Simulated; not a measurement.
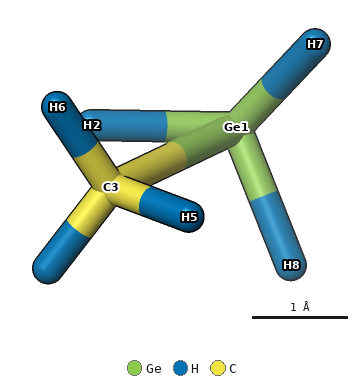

Fig. 1: The starting structure (stick view, seen at a tilt; atoms are numbered from 1 in the order of the input). Sticks mark near contacts.

CH6Ge: molecular dynamics (part 1 of 4)

System: CH6Ge.
Method: RKS PBE-D4/def2-SVP.

It belongs to a series of runs on one base structure; here: dynamics from the highest image of the converged band. Figures and captions count atoms from 1; the log counts them from 0 in places.

**What the program printed**
```
Engine: dft, aarch64-unknown-linux-gnu
Functional definition: PBE
  parameter kappa = 0.804
  parameter beta = 0.06672455060314922
  exchange = pbe_x(kappa = kappa, mu = beta*pi^2/3)
  correlation = pbe_c(beta = beta)
857 factors; their error is unknown
mean field evaluation 1: about -57622.8191 eV, gradient 6.0e1 eV
mean field evaluation 2: about -57596.8382 eV, gradient 9.8e1 eV
mean field evaluation 4: about -57631.5304 eV, gradient 1.1e1 eV
mean field evaluation 8: about -57632.1187 eV, gradient 1.2e-1 eV
mean field evaluation 16: about -57632.1187 eV, gradient 5.7e-5 eV
mean field -57632.11873337 eV, -2117.9412989984 hartree, gradient 5.7e-5 eV, S^2 0.000000; 0 other end points of the search recorded, 0 dependent functions left out
the calculation of the forces begins
reference -57632.11876609 eV, -2117.9413002005 hartree; 22, 22 occupied and 54, 54 virtual orbitals, 857 factors
md step     0: t =     0.00 fs  T =   100.0 K  F+E_penalty+E_count = -57632.22628544 eV  E_kin = 0.077556 eV  conserved = -57632.14872944 eV  (25 SCF iters)
these checks for a lower state are left out or cut short: starts, cluster_reference, orbital_swaps, neighbouring_geometries, increment
857 factors; their error is unknown
mean field -57632.11744694 eV, -2117.9412517226 hartree, gradient 1.4e-5 eV, S^2 0.000000; 0 other end points of the search recorded, 0 dependent functions left out
the calculation of the forces begins
reference -57632.11747966 eV, -2117.9412529252 hartree; 22, 22 occupied and 54, 54 virtual orbitals, 857 factors
md step     1: t =     0.50 fs  T =    98.6 K  F+E_penalty+E_count = -57632.22516058 eV  E_kin = 0.076449 eV  conserved = -57632.14871110 eV  (28 SCF iters)
[... from here on the SCF iterations and repeated set-up lines of each step are left out, up to the last step ...]
md step     2: t =     1.00 fs  T =    94.5 K  F+E_penalty+E_count = -57632.22197864 eV  E_kin = 0.073301 eV  conserved = -57632.14867742 eV  (28 SCF iters)
md step     3: t =     1.50 fs  T =    88.5 K  F+E_penalty+E_count = -57632.21724394 eV  E_kin = 0.068609 eV  conserved = -57632.14863461 eV  (28 SCF iters)
md step     4: t =     2.00 fs  T =    81.3 K  F+E_penalty+E_count = -57632.21161319 eV  E_kin = 0.063024 eV  conserved = -57632.14858906 eV  (28 SCF iters)
md step     5: t =     2.50 fs  T =    73.8 K  F+E_penalty+E_count = -57632.20579568 eV  E_kin = 0.057249 eV  conserved = -57632.14854713 eV  (28 SCF iters)
md step     6: t =     3.00 fs  T =    67.0 K  F+E_penalty+E_count = -57632.20046161 eV  E_kin = 0.051951 eV  conserved = -57632.14851103 eV  (28 SCF iters)
md step     7: t =     3.50 fs  T =    61.5 K  F+E_penalty+E_count = -57632.19618063 eV  E_kin = 0.047696 eV  conserved = -57632.14848463 eV  (28 SCF iters)
md step     8: t =     4.00 fs  T =    57.9 K  F+E_penalty+E_count = -57632.19337394 eV  E_kin = 0.044905 eV  conserved = -57632.14846870 eV  (28 SCF iters)
md step     9: t =     4.50 fs  T =    56.5 K  F+E_penalty+E_count = -57632.19229668 eV  E_kin = 0.043833 eV  conserved = -57632.14846335 eV  (22 SCF iters)
md step    10: t =     5.00 fs  T =    57.5 K  F+E_penalty+E_count = -57632.19303698 eV  E_kin = 0.044569 eV  conserved = -57632.14846756 eV  (28 SCF iters)
md step    11: t =     5.50 fs  T =    60.7 K  F+E_penalty+E_count = -57632.19553057 eV  E_kin = 0.047051 eV  conserved = -57632.14847982 eV  (28 SCF iters)
md step    12: t =     6.00 fs  T =    65.9 K  F+E_penalty+E_count = -57632.19958462 eV  E_kin = 0.051086 eV  conserved = -57632.14849831 eV  (28 SCF iters)
md step    13: t =     6.50 fs  T =    72.7 K  F+E_penalty+E_count = -57632.20490791 eV  E_kin = 0.056387 eV  conserved = -57632.14852088 eV  (28 SCF iters)
md step    14: t =     7.00 fs  T =    80.7 K  F+E_penalty+E_count = -57632.21114567 eV  E_kin = 0.062601 eV  conserved = -57632.14854425 eV  (28 SCF iters)
md step    15: t =     7.50 fs  T =    89.4 K  F+E_penalty+E_count = -57632.21792554 eV  E_kin = 0.069359 eV  conserved = -57632.14856651 eV  (27 SCF iters)
md step    16: t =     8.00 fs  T =    98.4 K  F+E_penalty+E_count = -57632.22490737 eV  E_kin = 0.076325 eV  conserved = -57632.14858270 eV  (27 SCF iters)
md step    17: t =     8.50 fs  T =   107.4 K  F+E_penalty+E_count = -57632.23185398 eV  E_kin = 0.083266 eV  conserved = -57632.14858773 eV  (27 SCF iters)
md step    18: t =     9.00 fs  T =   116.2 K  F+E_penalty+E_count = -57632.23871090 eV  E_kin = 0.090135 eV  conserved = -57632.14857602 eV  (27 SCF iters)
md step    19: t =     9.50 fs  T =   125.3 K  F+E_penalty+E_count = -57632.24569145 eV  E_kin = 0.097149 eV  conserved = -57632.14854258 eV  (27 SCF iters)
md step    20: t =    10.00 fs  T =   135.2 K  F+E_penalty+E_count = -57632.25335054 eV  E_kin = 0.104865 eV  conserved = -57632.14848511 eV  (27 SCF iters)
md step    21: t =    10.50 fs  T =   147.3 K  F+E_penalty+E_count = -57632.26262238 eV  E_kin = 0.114218 eV  conserved = -57632.14840455 eV  (27 SCF iters)
md step    22: t =    11.00 fs  T =   163.1 K  F+E_penalty+E_count = -57632.27480274 eV  E_kin = 0.126496 eV  conserved = -57632.14830705 eV  (27 SCF iters)
md step    23: t =    11.50 fs  T =   184.7 K  F+E_penalty+E_count = -57632.29145868 eV  E_kin = 0.143254 eV  conserved = -57632.14820420 eV  (27 SCF iters)
md step    24: t =    12.00 fs  T =   214.2 K  F+E_penalty+E_count = -57632.31426662 eV  E_kin = 0.166158 eV  conserved = -57632.14810825 eV  (27 SCF iters)
md step    25: t =    12.50 fs  T =   253.7 K  F+E_penalty+E_count = -57632.34481170 eV  E_kin = 0.196776 eV  conserved = -57632.14803569 eV  (27 SCF iters)
md step    26: t =    13.00 fs  T =   304.7 K  F+E_penalty+E_count = -57632.38435238 eV  E_kin = 0.236347 eV  conserved = -57632.14800499 eV  (27 SCF iters)
md step    27: t =    13.50 fs  T =   368.1 K  F+E_penalty+E_count = -57632.43355518 eV  E_kin = 0.285514 eV  conserved = -57632.14804144 eV  (27 SCF iters)
md step    28: t =    14.00 fs  T =   443.5 K  F+E_penalty+E_count = -57632.49214511 eV  E_kin = 0.343963 eV  conserved = -57632.14818243 eV  (27 SCF iters)
md step    29: t =    14.50 fs  T =   528.5 K  F+E_penalty+E_count = -57632.55839708 eV  E_kin = 0.409913 eV  conserved = -57632.14848371 eV  (26 SCF iters, 3 dispersion substeps)
md step    30: t =    15.00 fs  T =   618.1 K  F+E_penalty+E_count = -57632.62839545 eV  E_kin = 0.479378 eV  conserved = -57632.14901760 eV  (26 SCF iters, 3 dispersion substeps)
md step    31: t =    15.50 fs  T =   703.1 K  F+E_penalty+E_count = -57632.69513641 eV  E_kin = 0.545293 eV  conserved = -57632.14984339 eV  (26 SCF iters, 3 dispersion substeps)
md step    32: t =    16.00 fs  T =   769.8 K  F+E_penalty+E_count = -57632.74792035 eV  E_kin = 0.596990 eV  conserved = -57632.15093032 eV  (26 SCF iters, 3 dispersion substeps)
md step    33: t =    16.50 fs  T =   800.9 K  F+E_penalty+E_count = -57632.77320284 eV  E_kin = 0.621178 eV  conserved = -57632.15202530 eV  (27 SCF iters, 3 dispersion substeps)
md step    34: t =    17.00 fs  T =   781.7 K  F+E_penalty+E_count = -57632.75876925 eV  E_kin = 0.606233 eV  conserved = -57632.15253663 eV  (27 SCF iters, 3 dispersion substeps)
md step    35: t =    17.50 fs  T =   710.2 K  F+E_penalty+E_count = -57632.70250630 eV  E_kin = 0.550808 eV  conserved = -57632.15169810 eV  (27 SCF iters, 3 dispersion substeps)
md step    36: t =    18.00 fs  T =   610.4 K  F+E_penalty+E_count = -57632.62269649 eV  E_kin = 0.473401 eV  conserved = -57632.14929547 eV  (28 SCF iters, 3 dispersion substeps)
md step    37: t =    18.50 fs  T =   532.0 K  F+E_penalty+E_count = -57632.55915328 eV  E_kin = 0.412599 eV  conserved = -57632.14655474 eV  (28 SCF iters, 3 dispersion substeps)
md step    38: t =    19.00 fs  T =   526.5 K  F+E_penalty+E_count = -57632.55398843 eV  E_kin = 0.408337 eV  conserved = -57632.14565136 eV  (27 SCF iters, 3 dispersion substeps)
md step    39: t =    19.50 fs  T =   610.1 K  F+E_penalty+E_count = -57632.62064546 eV  E_kin = 0.473190 eV  conserved = -57632.14745549 eV  (27 SCF iters, 3 dispersion substeps)
md step    40: t =    20.00 fs  T =   749.8 K  F+E_penalty+E_count = -57632.73198099 eV  E_kin = 0.581542 eV  conserved = -57632.15043853 eV  (28 SCF iters, 3 dispersion substeps)
md step    41: t =    20.50 fs  T =   888.6 K  F+E_penalty+E_count = -57632.84163375 eV  E_kin = 0.689135 eV  conserved = -57632.15249905 eV  (27 SCF iters, 3 dispersion substeps)
md step    42: t =    21.00 fs  T =   982.2 K  F+E_penalty+E_count = -57632.91461428 eV  E_kin = 0.761731 eV  conserved = -57632.15288284 eV  (28 SCF iters, 3 dispersion substeps)
md step    43: t =    21.50 fs  T =  1016.1 K  F+E_penalty+E_count = -57632.94014226 eV  E_kin = 0.788052 eV  conserved = -57632.15209029 eV  (27 SCF iters, 3 dispersion substeps)
md step    44: t =    22.00 fs  T =   999.4 K  F+E_penalty+E_count = -57632.92600734 eV  E_kin = 0.775101 eV  conserved = -57632.15090604 eV  (27 SCF iters, 3 dispersion substeps)
md step    45: t =    22.50 fs  T =   951.1 K  F+E_penalty+E_count = -57632.88748349 eV  E_kin = 0.737645 eV  conserved = -57632.14983819 eV  (27 SCF iters, 3 dispersion substeps)
md step    46: t =    23.00 fs  T =   890.2 K  F+E_penalty+E_count = -57632.83944202 eV  E_kin = 0.690370 eV  conserved = -57632.14907218 eV  (26 SCF iters, 3 dispersion substeps)
md step    47: t =    23.50 fs  T =   830.9 K  F+E_penalty+E_count = -57632.79304692 eV  E_kin = 0.644443 eV  conserved = -57632.14860391 eV  (27 SCF iters, 3 dispersion substeps)
md step    48: t =    24.00 fs  T =   782.7 K  F+E_penalty+E_count = -57632.75538383 eV  E_kin = 0.607025 eV  conserved = -57632.14835886 eV  (27 SCF iters, 3 dispersion substeps)
md step    49: t =    24.50 fs  T =   750.5 K  F+E_penalty+E_count = -57632.73030800 eV  E_kin = 0.582053 eV  conserved = -57632.14825521 eV  (28 SCF iters, 3 dispersion substeps)
md step    50: t =    25.00 fs  T =   736.6 K  F+E_penalty+E_count = -57632.71952088 eV  E_kin = 0.571292 eV  conserved = -57632.14822920 eV  (28 SCF iters, 3 dispersion substeps)
md step    51: t =    25.50 fs  T =   741.7 K  F+E_penalty+E_count = -57632.72346171 eV  E_kin = 0.575222 eV  conserved = -57632.14824002 eV  (27 SCF iters, 3 dispersion substeps)
md step    52: t =    26.00 fs  T =   765.4 K  F+E_penalty+E_count = -57632.74190750 eV  E_kin = 0.593637 eV  conserved = -57632.14827030 eV  (27 SCF iters, 3 dispersion substeps)
md step    53: t =    26.50 fs  T =   807.1 K  F+E_penalty+E_count = -57632.77427219 eV  E_kin = 0.625950 eV  conserved = -57632.14832231 eV  (27 SCF iters, 3 dispersion substeps)
md step    54: t =    27.00 fs  T =   865.5 K  F+E_penalty+E_count = -57632.81962761 eV  E_kin = 0.671209 eV  conserved = -57632.14841864 eV  (27 SCF iters, 3 dispersion substeps)
md step    55: t =    27.50 fs  T =   938.5 K  F+E_penalty+E_count = -57632.87643364 eV  E_kin = 0.727830 eV  conserved = -57632.14860410 eV  (27 SCF iters, 3 dispersion substeps)
md step    56: t =    28.00 fs  T =  1022.3 K  F+E_penalty+E_count = -57632.94183560 eV  E_kin = 0.792885 eV  conserved = -57632.14895022 eV  (27 SCF iters, 3 dispersion substeps)
md step    57: t =    28.50 fs  T =  1109.9 K  F+E_penalty+E_count = -57633.01031405 eV  E_kin = 0.860779 eV  conserved = -57632.14953487 eV  (27 SCF iters, 3 dispersion substeps)
md step    58: t =    29.00 fs  T =  1189.3 K  F+E_penalty+E_count = -57633.07271850 eV  E_kin = 0.922335 eV  conserved = -57632.15038376 eV  (27 SCF iters, 3 dispersion substeps)
md step    59: t =    29.50 fs  T =  1244.8 K  F+E_penalty+E_count = -57633.11685508 eV  E_kin = 0.965440 eV  conserved = -57632.15141481 eV  (26 SCF iters, 3 dispersion substeps)
md step    60: t =    30.00 fs  T =  1259.5 K  F+E_penalty+E_count = -57633.12908555 eV  E_kin = 0.976782 eV  conserved = -57632.15230402 eV  (27 SCF iters, 3 dispersion substeps)
md step    61: t =    30.50 fs  T =  1220.7 K  F+E_penalty+E_count = -57633.09912966 eV  E_kin = 0.946718 eV  conserved = -57632.15241117 eV  (26 SCF iters, 3 dispersion substeps)
md step    62: t =    31.00 fs  T =  1132.4 K  F+E_penalty+E_count = -57633.02933388 eV  E_kin = 0.878265 eV  conserved = -57632.15106904 eV  (27 SCF iters, 3 dispersion substeps)
md step    63: t =    31.50 fs  T =  1025.1 K  F+E_penalty+E_count = -57632.94339521 eV  E_kin = 0.794992 eV  conserved = -57632.14840277 eV  (27 SCF iters, 3 dispersion substeps)
md step    64: t =    32.00 fs  T =   950.1 K  F+E_penalty+E_count = -57632.88282710 eV  E_kin = 0.736850 eV  conserved = -57632.14597706 eV  (26 SCF iters, 3 dispersion substeps)
md step    65: t =    32.50 fs  T =   951.4 K  F+E_penalty+E_count = -57632.88364207 eV  E_kin = 0.737858 eV  conserved = -57632.14578390 eV  (26 SCF iters, 3 dispersion substeps)
md step    66: t =    33.00 fs  T =  1032.1 K  F+E_penalty+E_count = -57632.94852091 eV  E_kin = 0.800476 eV  conserved = -57632.14804456 eV  (27 SCF iters, 3 dispersion substeps)
md step    67: t =    33.50 fs  T =  1151.3 K  F+E_penalty+E_count = -57633.04380177 eV  E_kin = 0.892874 eV  conserved = -57632.15092797 eV  (27 SCF iters, 3 dispersion substeps)
md step    68: t =    34.00 fs  T =  1253.8 K  F+E_penalty+E_count = -57633.12500656 eV  E_kin = 0.972377 eV  conserved = -57632.15262996 eV  (27 SCF iters, 3 dispersion substeps)
md step    69: t =    34.50 fs  T =  1303.1 K  F+E_penalty+E_count = -57633.16341456 eV  E_kin = 1.010665 eV  conserved = -57632.15274991 eV  (27 SCF iters, 3 dispersion substeps)
md step    70: t =    35.00 fs  T =  1291.7 K  F+E_penalty+E_count = -57633.15366940 eV  E_kin = 1.001808 eV  conserved = -57632.15186163 eV  (27 SCF iters, 3 dispersion substeps)
md step    71: t =    35.50 fs  T =  1232.6 K  F+E_penalty+E_count = -57633.10661182 eV  E_kin = 0.955959 eV  conserved = -57632.15065284 eV  (27 SCF iters, 3 dispersion substeps)
md step    72: t =    36.00 fs  T =  1147.2 K  F+E_penalty+E_count = -57633.03928040 eV  E_kin = 0.889743 eV  conserved = -57632.14953767 eV  (27 SCF iters, 3 dispersion substeps)
md step    73: t =    36.50 fs  T =  1056.8 K  F+E_penalty+E_count = -57632.96831647 eV  E_kin = 0.819646 eV  conserved = -57632.14867002 eV  (27 SCF iters, 3 dispersion substeps)
md step    74: t =    37.00 fs  T =   978.8 K  F+E_penalty+E_count = -57632.90714582 eV  E_kin = 0.759082 eV  conserved = -57632.14806402 eV  (27 SCF iters, 3 dispersion substeps)
md step    75: t =    37.50 fs  T =   925.4 K  F+E_penalty+E_count = -57632.86537109 eV  E_kin = 0.717680 eV  conserved = -57632.14769060 eV  (27 SCF iters, 3 dispersion substeps)
md step    76: t =    38.00 fs  T =   904.5 K  F+E_penalty+E_count = -57632.84899227 eV  E_kin = 0.701466 eV  conserved = -57632.14752658 eV  (27 SCF iters, 3 dispersion substeps)
md step    77: t =    38.50 fs  T =   919.5 K  F+E_penalty+E_count = -57632.86066649 eV  E_kin = 0.713090 eV  conserved = -57632.14757632 eV  (27 SCF iters, 3 dispersion substeps)
md step    78: t =    39.00 fs  T =   969.3 K  F+E_penalty+E_count = -57632.89961757 eV  E_kin = 0.751740 eV  conserved = -57632.14787788 eV  (27 SCF iters, 3 dispersion substeps)
md step    79: t =    39.50 fs  T =  1047.7 K  F+E_penalty+E_count = -57632.96108050 eV  E_kin = 0.812585 eV  conserved = -57632.14849546 eV  (26 SCF iters, 3 dispersion substeps)
md step    80: t =    40.00 fs  T =  1142.3 K  F+E_penalty+E_count = -57633.03543974 eV  E_kin = 0.885948 eV  conserved = -57632.14949224 eV  (27 SCF iters, 3 dispersion substeps)
md step    81: t =    40.50 fs  T =  1233.6 K  F+E_penalty+E_count = -57633.10757012 eV  E_kin = 0.956710 eV  conserved = -57632.15085975 eV  (27 SCF iters, 3 dispersion substeps)
md step    82: t =    41.00 fs  T =  1296.0 K  F+E_penalty+E_count = -57633.15749914 eV  E_kin = 1.005116 eV  conserved = -57632.15238302 eV  (27 SCF iters, 3 dispersion substeps)
md step    83: t =    41.50 fs  T =  1303.5 K  F+E_penalty+E_count = -57633.16437319 eV  E_kin = 1.010904 eV  conserved = -57632.15346895 eV  (27 SCF iters, 3 dispersion substeps)
md step    84: t =    42.00 fs  T =  1241.3 K  F+E_penalty+E_count = -57633.11589382 eV  E_kin = 0.962729 eV  conserved = -57632.15316483 eV  (27 SCF iters, 3 dispersion substeps)
md step    85: t =    42.50 fs  T =  1123.3 K  F+E_penalty+E_count = -57633.02201755 eV  E_kin = 0.871205 eV  conserved = -57632.15081227 eV  (27 SCF iters, 3 dispersion substeps)
md step    86: t =    43.00 fs  T =   999.6 K  F+E_penalty+E_count = -57632.92257760 eV  E_kin = 0.775276 eV  conserved = -57632.14730140 eV  (26 SCF iters, 3 dispersion substeps)
md step    87: t =    43.50 fs  T =   936.9 K  F+E_penalty+E_count = -57632.87185238 eV  E_kin = 0.726584 eV  conserved = -57632.14526848 eV  (27 SCF iters, 3 dispersion substeps)
md step    88: t =    44.00 fs  T =   971.6 K  F+E_penalty+E_count = -57632.90015094 eV  E_kin = 0.753559 eV  conserved = -57632.14659145 eV  (27 SCF iters, 3 dispersion substeps)
md step    89: t =    44.50 fs  T =  1080.1 K  F+E_penalty+E_count = -57632.98771537 eV  E_kin = 0.837686 eV  conserved = -57632.15002969 eV  (27 SCF iters, 3 dispersion substeps)
md step    90: t =    45.00 fs  T =  1198.0 K  F+E_penalty+E_count = -57633.08196120 eV  E_kin = 0.929145 eV  conserved = -57632.15281665 eV  (27 SCF iters, 3 dispersion substeps)
md step    91: t =    45.50 fs  T =  1268.3 K  F+E_penalty+E_count = -57633.13718880 eV  E_kin = 0.983607 eV  conserved = -57632.15358222 eV  (27 SCF iters, 3 dispersion substeps)
md step    92: t =    46.00 fs  T =  1268.6 K  F+E_penalty+E_count = -57633.13662407 eV  E_kin = 0.983876 eV  conserved = -57632.15274849 eV  (27 SCF iters, 3 dispersion substeps)
md step    93: t =    46.50 fs  T =  1208.5 K  F+E_penalty+E_count = -57633.08855671 eV  E_kin = 0.937263 eV  conserved = -57632.15129402 eV  (27 SCF iters, 3 dispersion substeps)
md step    94: t =    47.00 fs  T =  1112.4 K  F+E_penalty+E_count = -57633.01261015 eV  E_kin = 0.862708 eV  conserved = -57632.14990192 eV  (27 SCF iters, 3 dispersion substeps)
md step    95: t =    47.50 fs  T =  1006.1 K  F+E_penalty+E_count = -57632.92909743 eV  E_kin = 0.780262 eV  conserved = -57632.14883583 eV  (27 SCF iters, 3 dispersion substeps)
md step    96: t =    48.00 fs  T =   910.5 K  F+E_penalty+E_count = -57632.85429503 eV  E_kin = 0.706181 eV  conserved = -57632.14811393 eV  (27 SCF iters, 3 dispersion substeps)
md step    97: t =    48.50 fs  T =   840.6 K  F+E_penalty+E_count = -57632.79957333 eV  E_kin = 0.651900 eV  conserved = -57632.14767351 eV  (27 SCF iters, 3 dispersion substeps)
md step    98: t =    49.00 fs  T =   805.3 K  F+E_penalty+E_count = -57632.77199701 eV  E_kin = 0.624535 eV  conserved = -57632.14746176 eV  (27 SCF iters, 3 dispersion substeps)
md step    99: t =    49.50 fs  T =   809.1 K  F+E_penalty+E_count = -57632.77497689 eV  E_kin = 0.627510 eV  conserved = -57632.14746717 eV  (26 SCF iters, 3 dispersion substeps)
md step   100: t =    50.00 fs  T =   851.9 K  F+E_penalty+E_count = -57632.80840400 eV  E_kin = 0.660683 eV  conserved = -57632.14772104 eV  (27 SCF iters, 3 dispersion substeps)
md step   101: t =    50.50 fs  T =   928.3 K  F+E_penalty+E_count = -57632.86819908 eV  E_kin = 0.719920 eV  conserved = -57632.14827946 eV  (27 SCF iters, 3 dispersion substeps)
md step   102: t =    51.00 fs  T =  1026.8 K  F+E_penalty+E_count = -57632.94553898 eV  E_kin = 0.796345 eV  conserved = -57632.14919382 eV  (27 SCF iters, 3 dispersion substeps)
md step   103: t =    51.50 fs  T =  1129.3 K  F+E_penalty+E_count = -57633.02628934 eV  E_kin = 0.875838 eV  conserved = -57632.15045161 eV  (27 SCF iters, 3 dispersion substeps)
md step   104: t =    52.00 fs  T =  1211.7 K  F+E_penalty+E_count = -57633.09159457 eV  E_kin = 0.939723 eV  conserved = -57632.15187122 eV  (27 SCF iters, 3 dispersion substeps)
md step   105: t =    52.50 fs  T =  1248.4 K  F+E_penalty+E_count = -57633.12116078 eV  E_kin = 0.968187 eV  conserved = -57632.15297421 eV  (27 SCF iters, 3 dispersion substeps)
md step   106: t =    53.00 fs  T =  1222.2 K  F+E_penalty+E_count = -57633.10086827 eV  E_kin = 0.947878 eV  conserved = -57632.15299008 eV  (27 SCF iters, 3 dispersion substeps)
md step   107: t =    53.50 fs  T =  1138.1 K  F+E_penalty+E_count = -57633.03397736 eV  E_kin = 0.882658 eV  conserved = -57632.15131950 eV  (28 SCF iters, 3 dispersion substeps)
md step   108: t =    54.00 fs  T =  1031.7 K  F+E_penalty+E_count = -57632.94859217 eV  E_kin = 0.800126 eV  conserved = -57632.14846619 eV  (27 SCF iters, 3 dispersion substeps)
```

The PBE-D4/def2-SVP dynamics run behind this (8 atoms in its input) needed 2.8 min of wall time on 2 threads of Arm Neoverse V1, with a peak memory of 0.16 GiB. Launch command: `dft run input.yaml --threads 2 --pin off --max-ram 3072MiB --backend cpu --events-out ev --progress --plain --runs-dir out`. The host was shared, so the time is rough. The program was a development build.
